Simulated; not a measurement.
## Electronic structure of AlH2NO (SMILES [NH2][Al+][O-]) in real space

The calculation's input:

```
crystal:
  periodic: [false, false, false]
  atoms:
    - symbol: Al
      position_ang: [-3.154167, -2.804769, -1.089660]
    - symbol: "N"
      position_ang: [-1.664860, -1.900046, -0.921035]
    - symbol: O
      position_ang: [-4.511877, -3.630270, -1.244442]
    - symbol: H
      position_ang: [-0.898467, -1.930642, -1.573378]
    - symbol: H
      position_ang: [-1.454593, -1.277372, -0.158264]
basis:
  gaussian: {orbitals: def2-TZVPD}
hamiltonian: {xc: pbe0}
output: {forces: true, orbitals: {seedname: orbitals}}
```

Launched as:

```sh
dft run input.yaml --threads 2 --pin off --max-ram 4350MiB --events-out events.jsonl --progress --plain --runs-dir runs
```

Geometry: PBE0-D4/def2-TZVP.

Level of theory: isolated molecule in a Gaussian basis; Kohn-Sham density functional theory, functional PBE0.

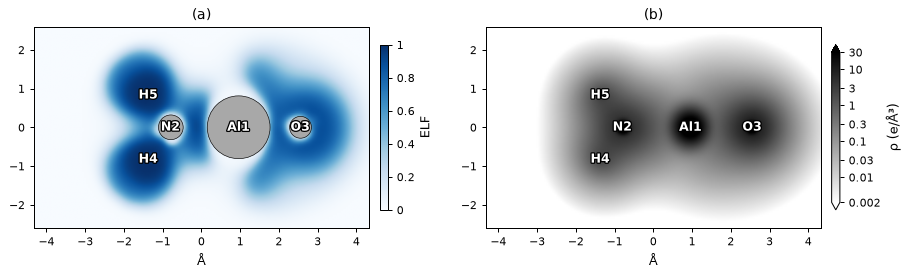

Figure 1. (a) ELF; (b) electron density on the molecular plane. Grey discs cover the atomic cores in the ELF map.

### What does the map show?

- Atoms in the plane: Al, N, O and H.
- Al–O (1.60 Å): ρ at the midpoint is about 1.1 e/Å³; the ELF peaks at about 0.80 in the valence shell of O, 0.6 Å from its nucleus, and is about 0.40 at the midpoint.
- Al–N (1.75 Å): ρ at the midpoint is about 0.89 e/Å³; the ELF peaks at about 0.90 in the valence shell of N, 0.7 Å from its nucleus, and is about 0.60 at the midpoint.
- N–H (1.01 Å): ρ at the midpoint is about 2.9 e/Å³; the ELF climbs to about 1 towards the hydrogen, as it does in any bond to H: a covalent bond by its length.
- The ELF also peaks beside O3, away from the bonds: lone-pair regions.

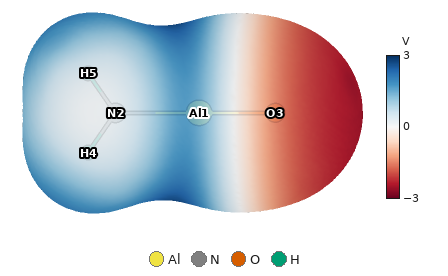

Figure 2. The electrostatic potential painted on the density surface at 0.001 e/bohr³, seen across its widest extent; the colour scale runs from red (negative) to blue (positive).

### Describe the electrostatic potential map.

The most negative region (about −2.5 V) lies over O3, the most positive (about +2.7 V) over Al1. O3 is a likely acceptor of a hydrogen bond.

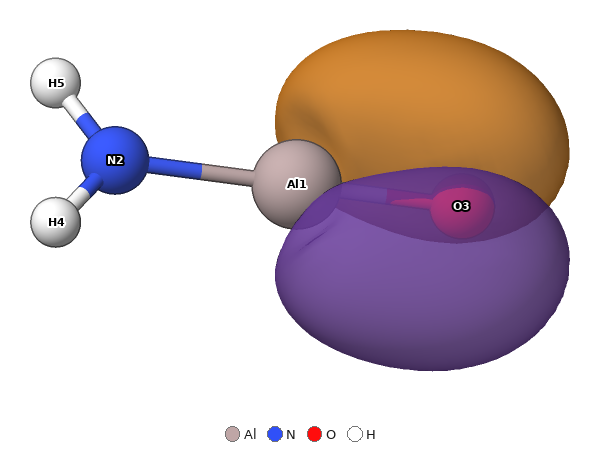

Figure 3. The HOMO−1 at ±0.1 Å⁻³ᐟ² (orange and purple are the two phases), seen at an oblique angle.

### What is the character of this orbital?

Its weight (Hirshfeld) is mainly on O3 (about 80 %) and Al1 (about 20 %); it is symmetric in the molecular plane (an in-plane orbital: σ, lone-pair or in-plane π type). Its energy is −7.34 eV.

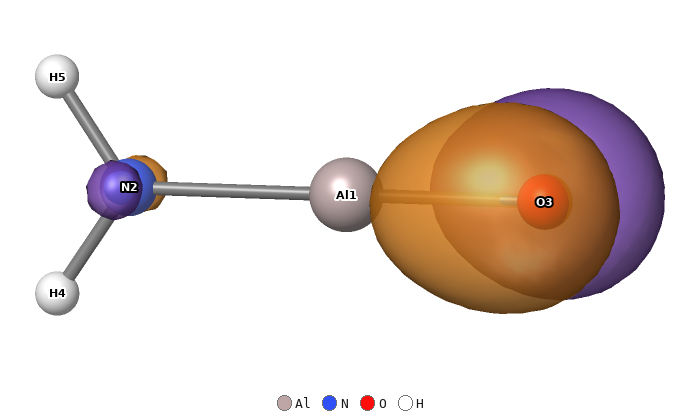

Figure 4. The HOMO at ±0.2 Å⁻³ᐟ² (orange and purple are the two phases), seen at a tilt.

### Where does this orbital lie, and at what energy?

Its weight (Hirshfeld) is mainly on O3 (about 80 %) and Al1 (about 20 %); it changes sign across the molecular plane (π type). Its energy is −7.26 eV.

Run time: the run behind this (5 atoms in its input) needed 0.97 s on 2 threads of Intel Xeon 6975P-C (Granite Rapids). The host was shared, so the time is rough. The program was a development build.
